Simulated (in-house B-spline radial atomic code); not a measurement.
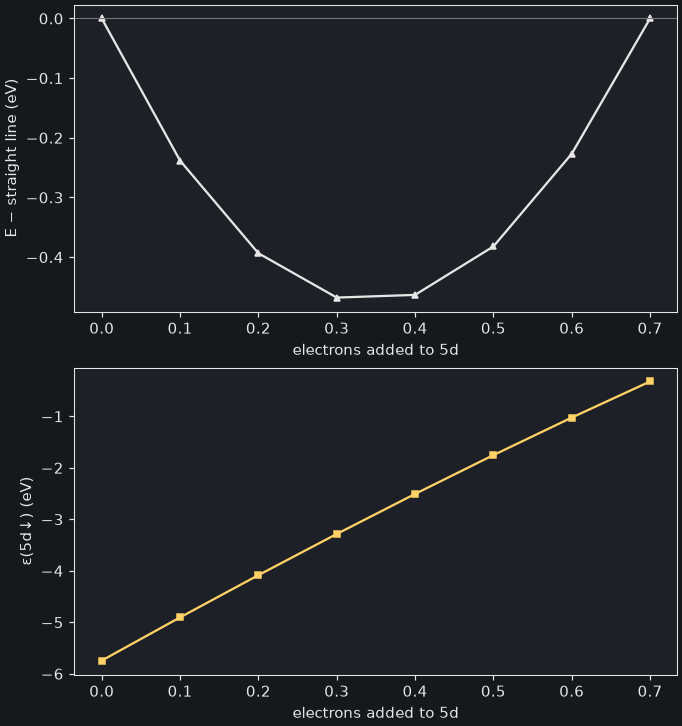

Method: scalar-relativistic (spin-free one-electron X2C) HSE06, spin-polarised, spherical fractional occupations, Fermi nucleus, basis-set limit; computed with an in-house B-spline radial code. The occupation of the 5d shell is varied from Ir ([Xe] 4f14 5d7 6s2 (high spin)) to Ir with charge -0.7 ([Xe] 4f14 5d7.7 6s2 (5d: 5 up, 2.7 down)), with spherical fractional occupations. The plot shows the total energy less the straight line between the end points, and the eigenvalue of 5d↓.

Is the energy convex or concave in the occupation, and by how much?

The curve is convex (below the straight line), with the largest deviation among the points computed, −0.47 eV, at 0.3. The eigenvalue, which is the slope of the energy (Janak's theorem), moves from −5.74 eV at 0 to −0.323 eV at 0.7. Convexity is the mark of the delocalisation error, which puts fractional charges too low; for p, d and f shells the spherical spreading of the fraction adds to it. One end point is itself fractional, so the deviation from the line between whole numbers would be larger. Exact exchange at spherical fractional occupations leaves self-interaction in partly filled shells, which adds to the curvature.

Time and hardware: 8 timed runs behind this took 1.8 to 2.4 s of wall time each (median 1.9 s), on one thread (processor not recorded).
